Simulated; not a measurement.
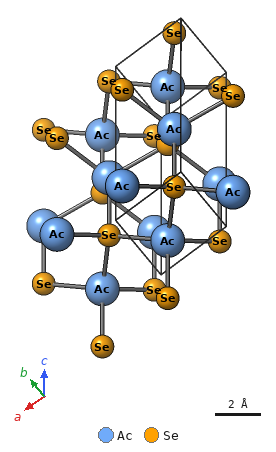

Crystalline AcSe (built on the wurtzite type) (coarse preliminary run), before the relaxation. Style: ball-and-stick. Shown: the cell of the calculation, repeated 2 × 1 × 1 with one cell outlined, from a free direction.

Level of theory: DFT PBE, scalar-relativistic, plane waves, PAW.

Input file:
```yaml
crystal:
  lattice:
    - [4.9806155321, 0.0, 0.0]
    - [-2.4903077661, 4.3133395773, 0.0]
    - [0.0, 0.0, 8.1570982975]
  atoms:
    - { symbol: Ac, position: [0.6666666667, 0.3333333333, 0.0] }
    - { symbol: Ac, position: [0.3333333333, 0.6666666667, 0.5] }
    - { symbol: Se, position: [0.6666666667, 0.3333333333, 0.6252] }
    - { symbol: Se, position: [0.3333333333, 0.6666666667, 0.1252] }
basis:
  ecutwfc: 600
  ecutrho_ratio: 5
kpoints:
  mp_grid: { grid: [4, 4, 4] }
hamiltonian:
  xc: pbe
scf:
  occupations: { method: gaussian, width: 0.05 }
output:
  forces: true
  stress: true
  eigenvalues: true
relax:
  f_tol: 0.04
  max_steps: 40
  cell: { stress_tol: 0.4, fix: [volume] }
```

### Where does the relaxation end?

The atoms keep their places relative to the cell (all moves are under 0.005 Å). The drawn cell changes at constant volume: a = b 4.981 → 5.001 Å (+0.4 %), c 8.157 → 8.090 Å (−0.8 %). Among the contacts that change: Ac1–Se3 3.057 → 3.027 Å, Ac1–Se4 3.052 → 3.062 Å. The space group stays P6_3mc (No. 186). Over 2 accepted moves (3 points after the start) the energy falls by 4.7 meV per cell of the calculation. The largest force component goes from 0.11 to 0.017 eV/Å. The pressure goes from −0.45 to −0.45 GPa. The SCF was repeated once at an unchanged geometry on a basis and grid sized afresh for the cell, which shifted the energy by less than 0.05 meV per cell of the calculation at most.

History of the run:

```
step  E − E(0), meV/atom  largest force component, eV/Å  pressure, GPa                      note
   0                0.00                         0.1065          -0.45                          
   1               -0.77                         0.0731          -0.44                          
   2               -1.17                         0.0172          -0.45                          
   3               -1.17                         0.0172          -0.45  same geometry, new basis
```

The structure at the end:

```xyz
4
Lattice="5.0011 0.0000 0.0000 -2.5005 4.3311 0.0000 0.0000 0.0000 8.0905" Properties=species:S:1:pos:R:3 pbc="T T T"
Ac    2.5005    1.4437    8.0879
Ac    0.0000    2.8874    4.0427
Se    2.5005    1.4437    5.0607
Se    0.0000    2.8874    1.0155
```

Timing: the PBE fixed-volume relaxation behind this (4 atoms in its input) needed 49 s on 2 threads (processor not recorded). The program was a development build.
